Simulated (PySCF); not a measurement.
**CH₁₀OSi₃: density, localisation and related maps**

The calculation's input:

```
{"job": {"kind": "nmr", "xc": "PBE0", "basis": "pcSseg-1"}, "charge": 0, "multiplicity": 1}
O      2.639479     0.558182    -0.324792
Si     1.494393    -0.597859    -0.366203
C     -0.138443    -0.039743     0.435182
Si    -0.692789     1.677819    -0.161857
Si    -1.499854    -1.348772     0.229734
H      2.899236     0.982490     0.487754
H      1.380508    -0.807137    -1.801898
H      1.980614    -1.790968     0.338490
H      0.043268     0.046838     1.512313
H      0.341855     2.682166     0.117308
H     -1.903702     2.083619     0.561805
H     -0.970697     1.657557    -1.598134
H     -1.807534    -1.542510    -1.188280
H     -2.714362    -0.927947     0.937321
H     -1.056385    -2.625744     0.799346
```

Launched as:

```sh
OMP_NUM_THREADS=1 python probes_run.py task.json out
```

Geometry: GFN2-xTB.

These are results of PBE0/pcSseg-1, SCF density, gas phase, non-relativistic (PySCF), not measurements.

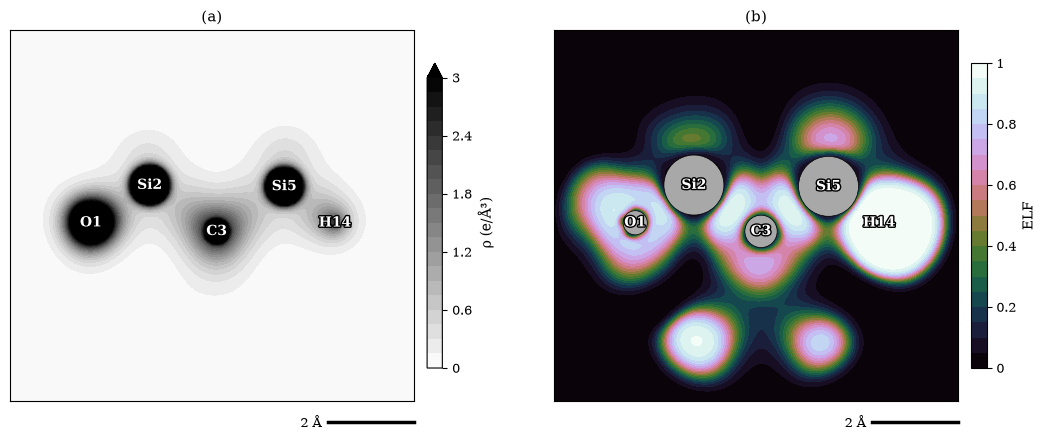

Figure 1. (a) total electron density; (b) ELF on the plane of atoms O1, Si2 and C3. Grey discs cover the atomic cores in the ELF map.

Describe what can be read from this map.

The plane passes through O, Si, C and H nuclei. Si–O (1.63 Å): the density is about 1.2 e/Å³ at the midpoint; the ELF peaks at about 0.85 between the atoms: a short, strongly polar bond. C–Si (1.90 Å): the density is about 0.87 e/Å³ at the midpoint; the ELF peaks at about 0.95 between the atoms; a shared electron pair. Si–H (1.47 Å): ρ at the midpoint is about 0.81 e/Å³; the ELF climbs to about 1 towards the hydrogen, as it does in any bond to H. The ELF also peaks beside O1, away from the bonds: lone-pair regions.

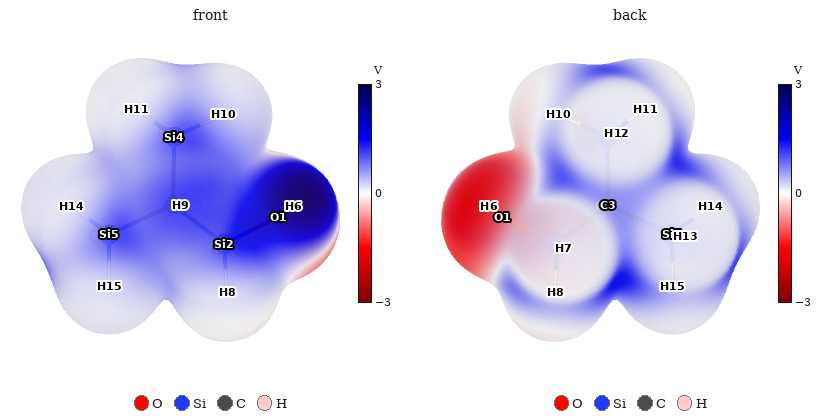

Figure 2. The electrostatic potential painted on the density surface at 0.002 e/bohr³, seen from the front and from behind; red is negative and blue positive.

Which sites attract a positive test charge, and which a negative one?

A positive charge is drawn to the negative regions and a negative charge to the positive ones. The most negative region (about −1.4 V) lies over O1, the most positive (about +2.6 V) over H6. O1 is a likely acceptor of a hydrogen bond.

Cost: the PBE0/pcSseg-1 NMR shielding run behind this (15 atoms in its input) needed 40 s of wall time on one thread of Arm Neoverse N1, with a peak memory of 0.7 GiB. The host was shared with other jobs.
